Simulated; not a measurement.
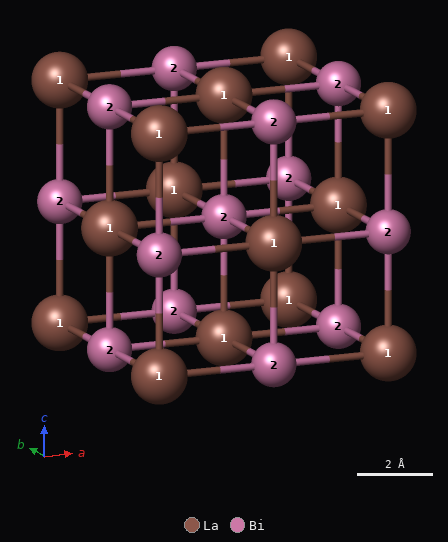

Fig. 1: The structure as given in the input (ball-and-stick view of the cell 4 times as large as that of the calculation, set on its symmetry axes, seen slightly off an axis; atoms are numbered from 1 in the order of the input). An atom can appear more than once, as a periodic image.

LaBi: Wannier-function calculation

The run: Wannier-function calculation of LaBi (Fm-3m, 2 atoms in the cell). Method and program: DFT, PBE, plane waves, PAW.

The structure was built on a prototype by a generator. The geometry comes from this level: r2SCAN.

Input:
```yaml
crystal:
  lattice:
    - [0.0, 3.3299842828, 3.3299842828]
    - [3.3299842828, 0.0, 3.3299842828]
    - [3.3299842828, 3.3299842828, 0.0]
  atoms:
    - { symbol: La, position: [0.0, 0.0, 0.0] }
    - { symbol: Bi, position: [0.5, 0.5, 0.5] }
kpoints:
  mp_grid: { grid: [6, 6, 6] }
  band_path:
    path:
      - [[0.0, 0.0, 0.0], [0.5, -7.65074486871e-36, 0.5], [0.625, 0.25, 0.625]]
      - [[0.375, 0.375, 0.75], [0.0, 0.0, 0.0], [0.5, 0.5, 0.5], [0.5, 0.25, 0.75], [0.5, -7.65074486871e-36, 0.5]]
    npoints: 10
hamiltonian:
  xc: pbe
scf:
  occupations: { method: fermi_dirac, width: 0.02 }
  n_extra_bands: 6
output:
  forces: false
  stress: false
  eigenvalues: true
  wannier:
    kmesh: [4, 4, 4]
    projections: []
    minimise: true
    write_hr: true
    conv_tol: 1.0e-08
    max_iter: 1000
    disentanglement: { window: [-16.04, 25.96], frozen_window: [1.96, 11.46] }
```

Run as:
```bash
dft run input.yaml --threads 4 --pin off --max-ram 3686MiB --backend cpu --events-out ev --progress --plain --runs-dir out
```

The program's output:
```
Error: invalid value for `output.wannier.projections`: must list at least one trial orbital
```

What the run reported:

| quantity | value |
| --- | --- |
| outcome | refused by the program |
| space group (tolerance 0.01 Å) | Fm-3m (225) |
| hardware | 4 threads of Arm Neoverse V2, 24 GiB of memory available, shared host |

What went wrong:

Some settings of this run were drawn to be unusual or wrong. The program refused the input: “invalid value for `output.wannier.projections`: must list at least one trial orbital”

Time and hardware: the run behind this (2 atoms in its input) lasted 0.09 s of wall time on 4 threads of Arm Neoverse V2. The machine was shared, and the program was a development build.
